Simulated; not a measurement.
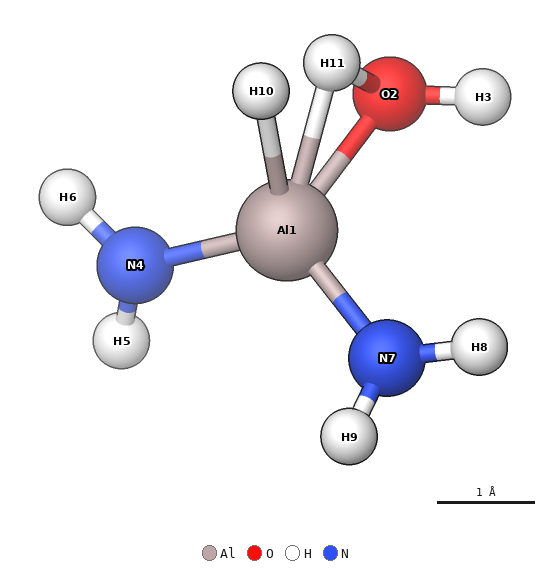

**Figure 1.** The structure as given in the input (ball-and-stick view, seen at a tilt; atoms are numbered from 1 in the order of the input). Sticks mark near contacts. Bond lengths as drawn: Al–H 1.81 to 1.84 Å, Al–N 1.79 to 1.80 Å, Al–O 1.90 Å, H–N 1.01 Å and H–O 0.97 to 1.24 Å.

AlN2H7O: molecular dynamics (part 1 of 4)

- system: AlN2H7O
- method: RKS PBE0/cc-pVDZ

It belongs to a series of runs on one base structure; here: dynamics from the highest image of the converged band. Figures and captions count atoms from 1; the log counts them from 0 in places.

## Input file
```yaml
crystal:
  periodic: [false, false, false]
  atoms:
    - { symbol: Al, position_ang: [0.011884, 0.322102, -0.093113] }
    - { symbol: O, position_ang: [-0.039219, 0.1109, 1.794119] }
    - { symbol: H, position_ang: [-0.852678, -0.172467, 2.233355] }
    - { symbol: "N", position_ang: [1.550346, 0.084375, -0.975986] }
    - { symbol: H, position_ang: [1.76161, -0.752997, -1.508345] }
    - { symbol: H, position_ang: [2.414874, 0.54174, -0.708382] }
    - { symbol: "N", position_ang: [-1.542558, -0.207591, -0.819779] }
    - { symbol: H, position_ang: [-2.427388, -0.241298, -0.325557] }
    - { symbol: H, position_ang: [-1.726766, -0.107254, -1.812857] }
    - { symbol: H, position_ang: [0.102966, 1.968458, 0.651858] }
    - { symbol: H, position_ang: [-0.014569, 1.301333, 1.460585] }
basis:
  gaussian: { orbitals: cc-pVDZ }
hamiltonian:
  xc: pbe0
md:
  timestep: 0.5
  n_steps: 200
  ensemble: nve
  temperature: 100.0
  initial_velocities: maxwell_boltzmann
  seed: 8974
```

Run as:
```bash
dft run input.yaml --threads 2 --pin off --max-ram 3072MiB --backend cpu --events-out ev --progress --plain --runs-dir out
```

## What the program printed
```
Engine: dft, aarch64-unknown-linux-gnu
Functional definition: PBE0
  parameter a = 0.25
  parameter kappa = 0.804
  parameter beta = 0.06672455060314922
  exchange = (1 - a)*pbe_x(kappa = kappa, mu = beta*pi^2/3) + a*exact_x
  correlation = pbe_c(beta = beta)
1020 factors; integrals over basis functions are off by at most 3.8e-4 eV
mean field evaluation 1: about -11717.3688 eV, gradient 8.4e1 eV
mean field evaluation 2: about -11700.5930 eV, gradient 1.2e2 eV
mean field evaluation 4: about -11730.7331 eV, gradient 2.8e0 eV
mean field evaluation 8: about -11730.7791 eV, gradient 4.2e-2 eV
mean field -11730.77906153 eV, -431.0981791035 hartree, gradient 2.4e-5 eV, S^2 0.000000; 0 other end points of the search recorded, 0 dependent functions left out
the calculation of the forces begins
reference -11730.77909537 eV, -431.0981803471 hartree; 21, 21 occupied and 74, 74 virtual orbitals, 1020 factors
md step     0: t =     0.00 fs  T =   100.0 K  F+E_penalty+E_count = -11730.77906153 eV  E_kin = 0.116334 eV  conserved = -11730.66272753 eV  (24 SCF iters)
these checks for a lower state are left out or cut short: starts, cluster_reference, orbital_swaps, neighbouring_geometries, increment
1020 factors; integrals over basis functions are off by at most 3.7e-4 eV
mean field evaluation 16: about -11730.7444 eV, gradient 7.4e-1 eV
mean field -11730.77542424 eV, -431.0980454358 hartree, gradient 2.4e-5 eV, S^2 0.000000; 0 other end points of the search recorded, 0 dependent functions left out
the calculation of the forces begins
reference -11730.77545806 eV, -431.0980466786 hartree; 21, 21 occupied and 74, 74 virtual orbitals, 1020 factors
md step     1: t =     0.50 fs  T =    97.0 K  F+E_penalty+E_count = -11730.77542424 eV  E_kin = 0.112812 eV  conserved = -11730.66261270 eV  (30 SCF iters)
[... from here on the SCF iterations and repeated set-up lines of each step are left out, up to the last step ...]
md step     2: t =     1.00 fs  T =    89.3 K  F+E_penalty+E_count = -11730.76623559 eV  E_kin = 0.103888 eV  conserved = -11730.66234720 eV  (30 SCF iters)
md step     3: t =     1.50 fs  T =    80.4 K  F+E_penalty+E_count = -11730.75556764 eV  E_kin = 0.093513 eV  conserved = -11730.66205443 eV  (24 SCF iters)
md step     4: t =     2.00 fs  T =    74.0 K  F+E_penalty+E_count = -11730.74792400 eV  E_kin = 0.086053 eV  conserved = -11730.66187134 eV  (24 SCF iters)
md step     5: t =     2.50 fs  T =    72.4 K  F+E_penalty+E_count = -11730.74613239 eV  E_kin = 0.084253 eV  conserved = -11730.66187981 eV  (23 SCF iters)
md step     6: t =     3.00 fs  T =    75.7 K  F+E_penalty+E_count = -11730.75008207 eV  E_kin = 0.088016 eV  conserved = -11730.66206586 eV  (24 SCF iters)
md step     7: t =     3.50 fs  T =    81.3 K  F+E_penalty+E_count = -11730.75692544 eV  E_kin = 0.094593 eV  conserved = -11730.66233240 eV  (24 SCF iters)
md step     8: t =     4.00 fs  T =    86.0 K  F+E_penalty+E_count = -11730.76256439 eV  E_kin = 0.100012 eV  conserved = -11730.66255249 eV  (30 SCF iters)
md step     9: t =     4.50 fs  T =    86.8 K  F+E_penalty+E_count = -11730.76361865 eV  E_kin = 0.100991 eV  conserved = -11730.66262737 eV  (30 SCF iters)
md step    10: t =     5.00 fs  T =    82.9 K  F+E_penalty+E_count = -11730.75897310 eV  E_kin = 0.096450 eV  conserved = -11730.66252313 eV  (30 SCF iters)
md step    11: t =     5.50 fs  T =    75.7 K  F+E_penalty+E_count = -11730.75030881 eV  E_kin = 0.088027 eV  conserved = -11730.66228174 eV  (30 SCF iters)
md step    12: t =     6.00 fs  T =    68.3 K  F+E_penalty+E_count = -11730.74143289 eV  E_kin = 0.079425 eV  conserved = -11730.66200786 eV  (30 SCF iters)
md step    13: t =     6.50 fs  T =    64.3 K  F+E_penalty+E_count = -11730.73662980 eV  E_kin = 0.074801 eV  conserved = -11730.66182912 eV  (30 SCF iters)
md step    14: t =     7.00 fs  T =    66.1 K  F+E_penalty+E_count = -11730.73867825 eV  E_kin = 0.076842 eV  conserved = -11730.66183605 eV  (30 SCF iters)
md step    15: t =     7.50 fs  T =    73.4 K  F+E_penalty+E_count = -11730.74746514 eV  E_kin = 0.085434 eV  conserved = -11730.66203066 eV  (29 SCF iters)
md step    16: t =     8.00 fs  T =    83.9 K  F+E_penalty+E_count = -11730.75996546 eV  E_kin = 0.097645 eV  conserved = -11730.66232091 eV  (29 SCF iters)
md step    17: t =     8.50 fs  T =    93.8 K  F+E_penalty+E_count = -11730.77166637 eV  E_kin = 0.109099 eV  conserved = -11730.66256760 eV  (26 SCF iters)
md step    18: t =     9.00 fs  T =    99.8 K  F+E_penalty+E_count = -11730.77871966 eV  E_kin = 0.116065 eV  conserved = -11730.66265511 eV  (29 SCF iters)
md step    19: t =     9.50 fs  T =   100.7 K  F+E_penalty+E_count = -11730.77974578 eV  E_kin = 0.117202 eV  conserved = -11730.66254419 eV  (29 SCF iters)
md step    20: t =    10.00 fs  T =    98.1 K  F+E_penalty+E_count = -11730.77645412 eV  E_kin = 0.114166 eV  conserved = -11730.66228826 eV  (28 SCF iters)
md step    21: t =    10.50 fs  T =    95.3 K  F+E_penalty+E_count = -11730.77282118 eV  E_kin = 0.110812 eV  conserved = -11730.66200921 eV  (29 SCF iters)
md step    22: t =    11.00 fs  T =    95.7 K  F+E_penalty+E_count = -11730.77320687 eV  E_kin = 0.111366 eV  conserved = -11730.66184086 eV  (29 SCF iters)
md step    23: t =    11.50 fs  T =   101.8 K  F+E_penalty+E_count = -11730.78028923 eV  E_kin = 0.118426 eV  conserved = -11730.66186285 eV  (28 SCF iters)
md step    24: t =    12.00 fs  T =   113.3 K  F+E_penalty+E_count = -11730.79383682 eV  E_kin = 0.131777 eV  conserved = -11730.66205952 eV  (28 SCF iters)
md step    25: t =    12.50 fs  T =   127.7 K  F+E_penalty+E_count = -11730.81093641 eV  E_kin = 0.148605 eV  conserved = -11730.66233148 eV  (29 SCF iters)
md step    26: t =    13.00 fs  T =   141.8 K  F+E_penalty+E_count = -11730.82750595 eV  E_kin = 0.164956 eV  conserved = -11730.66255031 eV  (28 SCF iters)
md step    27: t =    13.50 fs  T =   152.7 K  F+E_penalty+E_count = -11730.84027262 eV  E_kin = 0.177653 eV  conserved = -11730.66261940 eV  (29 SCF iters)
md step    28: t =    14.00 fs  T =   159.7 K  F+E_penalty+E_count = -11730.84827479 eV  E_kin = 0.185763 eV  conserved = -11730.66251193 eV  (29 SCF iters)
md step    29: t =    14.50 fs  T =   164.2 K  F+E_penalty+E_count = -11730.85327548 eV  E_kin = 0.190996 eV  conserved = -11730.66227991 eV  (29 SCF iters)
md step    30: t =    15.00 fs  T =   169.3 K  F+E_penalty+E_count = -11730.85894137 eV  E_kin = 0.196906 eV  conserved = -11730.66203505 eV  (28 SCF iters)
md step    31: t =    15.50 fs  T =   178.1 K  F+E_penalty+E_count = -11730.86909654 eV  E_kin = 0.207192 eV  conserved = -11730.66190421 eV  (28 SCF iters)
md step    32: t =    16.00 fs  T =   192.4 K  F+E_penalty+E_count = -11730.88576792 eV  E_kin = 0.223800 eV  conserved = -11730.66196743 eV  (29 SCF iters)
md step    33: t =    16.50 fs  T =   211.3 K  F+E_penalty+E_count = -11730.90796738 eV  E_kin = 0.245756 eV  conserved = -11730.66221138 eV  (28 SCF iters)
md step    34: t =    17.00 fs  T =   231.6 K  F+E_penalty+E_count = -11730.93191292 eV  E_kin = 0.269383 eV  conserved = -11730.66253034 eV  (29 SCF iters)
md step    35: t =    17.50 fs  T =   249.2 K  F+E_penalty+E_count = -11730.95266674 eV  E_kin = 0.289888 eV  conserved = -11730.66277827 eV  (29 SCF iters)
md step    36: t =    18.00 fs  T =   260.9 K  F+E_penalty+E_count = -11730.96638752 eV  E_kin = 0.303545 eV  conserved = -11730.66284260 eV  (25 SCF iters)
md step    37: t =    18.50 fs  T =   265.9 K  F+E_penalty+E_count = -11730.97208271 eV  E_kin = 0.309388 eV  conserved = -11730.66269426 eV  (29 SCF iters)
md step    38: t =    19.00 fs  T =   266.2 K  F+E_penalty+E_count = -11730.97206492 eV  E_kin = 0.309666 eV  conserved = -11730.66239871 eV  (29 SCF iters)
md step    39: t =    19.50 fs  T =   265.5 K  F+E_penalty+E_count = -11730.97093764 eV  E_kin = 0.308851 eV  conserved = -11730.66208659 eV  (29 SCF iters)
md step    40: t =    20.00 fs  T =   267.9 K  F+E_penalty+E_count = -11730.97356311 eV  E_kin = 0.311666 eV  conserved = -11730.66189730 eV  (29 SCF iters)
md step    41: t =    20.50 fs  T =   275.9 K  F+E_penalty+E_count = -11730.98290177 eV  E_kin = 0.320988 eV  conserved = -11730.66191362 eV  (29 SCF iters)
md step    42: t =    21.00 fs  T =   289.3 K  F+E_penalty+E_count = -11730.99872876 eV  E_kin = 0.336607 eV  conserved = -11730.66212142 eV  (28 SCF iters)
md step    43: t =    21.50 fs  T =   305.5 K  F+E_penalty+E_count = -11731.01785344 eV  E_kin = 0.355437 eV  conserved = -11730.66241622 eV  (29 SCF iters)
md step    44: t =    22.00 fs  T =   320.7 K  F+E_penalty+E_count = -11731.03572778 eV  E_kin = 0.373071 eV  conserved = -11730.66265667 eV  (29 SCF iters)
md step    45: t =    22.50 fs  T =   331.7 K  F+E_penalty+E_count = -11731.04864004 eV  E_kin = 0.385911 eV  conserved = -11730.66272920 eV  (29 SCF iters)
md step    46: t =    23.00 fs  T =   337.7 K  F+E_penalty+E_count = -11731.05547993 eV  E_kin = 0.392883 eV  conserved = -11730.66259724 eV  (29 SCF iters)
md step    47: t =    23.50 fs  T =   340.4 K  F+E_penalty+E_count = -11731.05830330 eV  E_kin = 0.395985 eV  conserved = -11730.66231867 eV  (29 SCF iters)
md step    48: t =    24.00 fs  T =   343.3 K  F+E_penalty+E_count = -11731.06142034 eV  E_kin = 0.399394 eV  conserved = -11730.66202665 eV  (29 SCF iters)
md step    49: t =    24.50 fs  T =   350.2 K  F+E_penalty+E_count = -11731.06932711 eV  E_kin = 0.407455 eV  conserved = -11730.66187177 eV  (28 SCF iters)
md step    50: t =    25.00 fs  T =   363.1 K  F+E_penalty+E_count = -11731.08439258 eV  E_kin = 0.422449 eV  conserved = -11730.66194400 eV  (29 SCF iters)
md step    51: t =    25.50 fs  T =   381.0 K  F+E_penalty+E_count = -11731.10548958 eV  E_kin = 0.443270 eV  conserved = -11730.66221950 eV  (28 SCF iters)
md step    52: t =    26.00 fs  T =   400.4 K  F+E_penalty+E_count = -11731.12836851 eV  E_kin = 0.465798 eV  conserved = -11730.66257040 eV  (29 SCF iters)
md step    53: t =    26.50 fs  T =   416.7 K  F+E_penalty+E_count = -11731.14761556 eV  E_kin = 0.484781 eV  conserved = -11730.66283488 eV  (29 SCF iters)
md step    54: t =    27.00 fs  T =   426.6 K  F+E_penalty+E_count = -11731.15914349 eV  E_kin = 0.496244 eV  conserved = -11730.66289919 eV  (25 SCF iters)
md step    55: t =    27.50 fs  T =   429.1 K  F+E_penalty+E_count = -11731.16196146 eV  E_kin = 0.499216 eV  conserved = -11730.66274510 eV  (29 SCF iters)
md step    56: t =    28.00 fs  T =   426.4 K  F+E_penalty+E_count = -11731.15847298 eV  E_kin = 0.496024 eV  conserved = -11730.66244893 eV  (29 SCF iters)
md step    57: t =    28.50 fs  T =   422.2 K  F+E_penalty+E_count = -11731.15329395 eV  E_kin = 0.491150 eV  conserved = -11730.66214411 eV  (28 SCF iters)
md step    58: t =    29.00 fs  T =   420.5 K  F+E_penalty+E_count = -11731.15116937 eV  E_kin = 0.489204 eV  conserved = -11730.66196519 eV  (29 SCF iters)
md step    59: t =    29.50 fs  T =   423.7 K  F+E_penalty+E_count = -11731.15488254 eV  E_kin = 0.492895 eV  conserved = -11730.66198791 eV  (29 SCF iters)
md step    60: t =    30.00 fs  T =   431.4 K  F+E_penalty+E_count = -11731.16408284 eV  E_kin = 0.501890 eV  conserved = -11730.66219264 eV  (29 SCF iters)
md step    61: t =    30.50 fs  T =   441.1 K  F+E_penalty+E_count = -11731.17559337 eV  E_kin = 0.513121 eV  conserved = -11730.66247211 eV  (29 SCF iters)
md step    62: t =    31.00 fs  T =   449.0 K  F+E_penalty+E_count = -11731.18506773 eV  E_kin = 0.522383 eV  conserved = -11730.66268454 eV  (29 SCF iters)
md step    63: t =    31.50 fs  T =   452.5 K  F+E_penalty+E_count = -11731.18918552 eV  E_kin = 0.526464 eV  conserved = -11730.66272198 eV  (29 SCF iters)
md step    64: t =    32.00 fs  T =   451.1 K  F+E_penalty+E_count = -11731.18732627 eV  E_kin = 0.524764 eV  conserved = -11730.66256179 eV  (29 SCF iters)
md step    65: t =    32.50 fs  T =   446.7 K  F+E_penalty+E_count = -11731.18192296 eV  E_kin = 0.519644 eV  conserved = -11730.66227881 eV  (29 SCF iters)
md step    66: t =    33.00 fs  T =   442.9 K  F+E_penalty+E_count = -11731.17730626 eV  E_kin = 0.515294 eV  conserved = -11730.66201234 eV  (29 SCF iters)
md step    67: t =    33.50 fs  T =   443.3 K  F+E_penalty+E_count = -11731.17756419 eV  E_kin = 0.515668 eV  conserved = -11730.66189662 eV  (29 SCF iters)
md step    68: t =    34.00 fs  T =   449.1 K  F+E_penalty+E_count = -11731.18448382 eV  E_kin = 0.522493 eV  conserved = -11730.66199035 eV  (29 SCF iters)
md step    69: t =    34.50 fs  T =   459.4 K  F+E_penalty+E_count = -11731.19665212 eV  E_kin = 0.534406 eV  conserved = -11730.66224593 eV  (29 SCF iters)
md step    70: t =    35.00 fs  T =   470.7 K  F+E_penalty+E_count = -11731.21017260 eV  E_kin = 0.547632 eV  conserved = -11730.66254068 eV  (29 SCF iters)
md step    71: t =    35.50 fs  T =   479.5 K  F+E_penalty+E_count = -11731.22053951 eV  E_kin = 0.557795 eV  conserved = -11730.66274431 eV  (29 SCF iters)
md step    72: t =    36.00 fs  T =   483.0 K  F+E_penalty+E_count = -11731.22464552 eV  E_kin = 0.561865 eV  conserved = -11730.66278028 eV  (26 SCF iters)
md step    73: t =    36.50 fs  T =   480.8 K  F+E_penalty+E_count = -11731.22198446 eV  E_kin = 0.559336 eV  conserved = -11730.66264841 eV  (29 SCF iters)
md step    74: t =    37.00 fs  T =   474.7 K  F+E_penalty+E_count = -11731.21465902 eV  E_kin = 0.552243 eV  conserved = -11730.66241590 eV  (29 SCF iters)
md step    75: t =    37.50 fs  T =   467.7 K  F+E_penalty+E_count = -11731.20633100 eV  E_kin = 0.544144 eV  conserved = -11730.66218693 eV  (29 SCF iters)
md step    76: t =    38.00 fs  T =   462.9 K  F+E_penalty+E_count = -11731.20058135 eV  E_kin = 0.538517 eV  conserved = -11730.66206438 eV  (29 SCF iters)
md step    77: t =    38.50 fs  T =   461.8 K  F+E_penalty+E_count = -11731.19931139 eV  E_kin = 0.537207 eV  conserved = -11730.66210442 eV  (29 SCF iters)
md step    78: t =    39.00 fs  T =   463.8 K  F+E_penalty+E_count = -11731.20188722 eV  E_kin = 0.539603 eV  conserved = -11730.66228432 eV  (29 SCF iters)
md step    79: t =    39.50 fs  T =   466.8 K  F+E_penalty+E_count = -11731.20550796 eV  E_kin = 0.543000 eV  conserved = -11730.66250776 eV  (29 SCF iters)
md step    80: t =    40.00 fs  T =   467.7 K  F+E_penalty+E_count = -11731.20669733 eV  E_kin = 0.544044 eV  conserved = -11730.66265322 eV  (29 SCF iters)
md step    81: t =    40.50 fs  T =   464.6 K  F+E_penalty+E_count = -11731.20317389 eV  E_kin = 0.540535 eV  conserved = -11730.66263909 eV  (29 SCF iters)
md step    82: t =    41.00 fs  T =   457.9 K  F+E_penalty+E_count = -11731.19511253 eV  E_kin = 0.532647 eV  conserved = -11730.66246594 eV  (29 SCF iters)
md step    83: t =    41.50 fs  T =   449.5 K  F+E_penalty+E_count = -11731.18514510 eV  E_kin = 0.522931 eV  conserved = -11730.66221429 eV  (29 SCF iters)
md step    84: t =    42.00 fs  T =   442.8 K  F+E_penalty+E_count = -11731.17712459 eV  E_kin = 0.515122 eV  conserved = -11730.66200271 eV  (29 SCF iters)
md step    85: t =    42.50 fs  T =   440.4 K  F+E_penalty+E_count = -11731.17430058 eV  E_kin = 0.512373 eV  conserved = -11730.66192805 eV  (28 SCF iters)
md step    86: t =    43.00 fs  T =   443.4 K  F+E_penalty+E_count = -11731.17781854 eV  E_kin = 0.515798 eV  conserved = -11730.66202100 eV  (27 SCF iters)
md step    87: t =    43.50 fs  T =   450.4 K  F+E_penalty+E_count = -11731.18623544 eV  E_kin = 0.523999 eV  conserved = -11730.66223649 eV  (28 SCF iters)
md step    88: t =    44.00 fs  T =   458.8 K  F+E_penalty+E_count = -11731.19620475 eV  E_kin = 0.533724 eV  conserved = -11730.66248087 eV  (28 SCF iters)
md step    89: t =    44.50 fs  T =   465.3 K  F+E_penalty+E_count = -11731.20392365 eV  E_kin = 0.541267 eV  conserved = -11730.66265662 eV  (28 SCF iters)
md step    90: t =    45.00 fs  T =   467.6 K  F+E_penalty+E_count = -11731.20665202 eV  E_kin = 0.543950 eV  conserved = -11730.66270179 eV  (28 SCF iters)
md step    91: t =    45.50 fs  T =   465.1 K  F+E_penalty+E_count = -11731.20368921 eV  E_kin = 0.541081 eV  conserved = -11730.66260863 eV  (26 SCF iters)
md step    92: t =    46.00 fs  T =   459.1 K  F+E_penalty+E_count = -11731.19649944 eV  E_kin = 0.534077 eV  conserved = -11730.66242287 eV  (28 SCF iters)
md step    93: t =    46.50 fs  T =   451.9 K  F+E_penalty+E_count = -11731.18798927 eV  E_kin = 0.525761 eV  conserved = -11730.66222850 eV  (28 SCF iters)
md step    94: t =    47.00 fs  T =   446.2 K  F+E_penalty+E_count = -11731.18119448 eV  E_kin = 0.519079 eV  conserved = -11730.66211557 eV  (28 SCF iters)
md step    95: t =    47.50 fs  T =   443.3 K  F+E_penalty+E_count = -11731.17788720 eV  E_kin = 0.515750 eV  conserved = -11730.66213735 eV  (28 SCF iters)
md step    96: t =    48.00 fs  T =   443.1 K  F+E_penalty+E_count = -11731.17776777 eV  E_kin = 0.515491 eV  conserved = -11730.66227713 eV  (28 SCF iters)
md step    97: t =    48.50 fs  T =   443.8 K  F+E_penalty+E_count = -11731.17872676 eV  E_kin = 0.516273 eV  conserved = -11730.66245329 eV  (29 SCF iters)
md step    98: t =    49.00 fs  T =   443.1 K  F+E_penalty+E_count = -11731.17807906 eV  E_kin = 0.515511 eV  conserved = -11730.66256846 eV  (29 SCF iters)
md step    99: t =    49.50 fs  T =   439.7 K  F+E_penalty+E_count = -11731.17404962 eV  E_kin = 0.511485 eV  conserved = -11730.66256468 eV  (28 SCF iters)
md step   100: t =    50.00 fs  T =   433.4 K  F+E_penalty+E_count = -11731.16666493 eV  E_kin = 0.504214 eV  conserved = -11730.66245054 eV  (28 SCF iters)
md step   101: t =    50.50 fs  T =   425.8 K  F+E_penalty+E_count = -11731.15764118 eV  E_kin = 0.495356 eV  conserved = -11730.66228550 eV  (28 SCF iters)
md step   102: t =    51.00 fs  T =   418.9 K  F+E_penalty+E_count = -11731.14949215 eV  E_kin = 0.487351 eV  conserved = -11730.66214140 eV  (28 SCF iters)
md step   103: t =    51.50 fs  T =   414.6 K  F+E_penalty+E_count = -11731.14441945 eV  E_kin = 0.482347 eV  conserved = -11730.66207242 eV  (29 SCF iters)
md step   104: t =    52.00 fs  T =   413.8 K  F+E_penalty+E_count = -11731.14346241 eV  E_kin = 0.481361 eV  conserved = -11730.66210159 eV  (29 SCF iters)
md step   105: t =    52.50 fs  T =   416.0 K  F+E_penalty+E_count = -11731.14613460 eV  E_kin = 0.483916 eV  conserved = -11730.66221891 eV  (28 SCF iters)
```

Timing: a run of the PBE0/cc-pVDZ dynamics calculation behind this (11 atoms in its input) took 7.5 min of wall time on 2 threads of Arm Neoverse V1, with a peak memory of 0.19 GiB. The host was shared with other jobs. The program was a development build.
